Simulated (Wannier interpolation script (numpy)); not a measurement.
# Spin Hall effect in a 2H WSSe monolayer

A single layer of WSSe in the 2H form, a = 3.253 Å in the plane, relaxed without spin–orbit coupling. PBE with spin–orbit coupling in the unnamed code, Wannier interpolation from 5 × 5 × 1 to 185 × 185 × 1 k-points, with Fermi occupations at 300 K. The spin points along the normal z, the current along x and the field along y; exchanging x and y turns the sign.

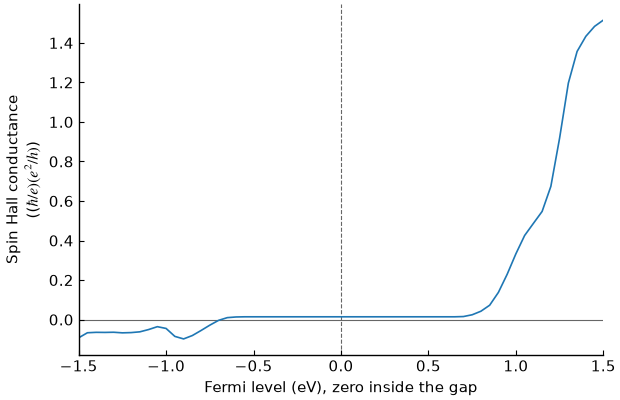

With the Fermi level in the gap the spin Hall conductance is practically zero. The curve lies farthest from zero at +1.50 eV, the edge of the range, with 1.52 (ħ/e)(e²/h). The bands are held fixed while the Fermi level moves. What impurities add to the effect isn't part of this sum.

Values given without a source come from calculations.

Run time: 7.8 s on 4 threads of Intel Xeon Platinum 8375C at 2.90GHz (Ice Lake), shared host (Wannier interpolation script, sums over meshes up to 185×185×1, PBE, spin-orbit, WSeS, 3 atoms, k-mesh 5×5×1, cutoff 940 eV). The earlier runs whose files it reads are not counted.
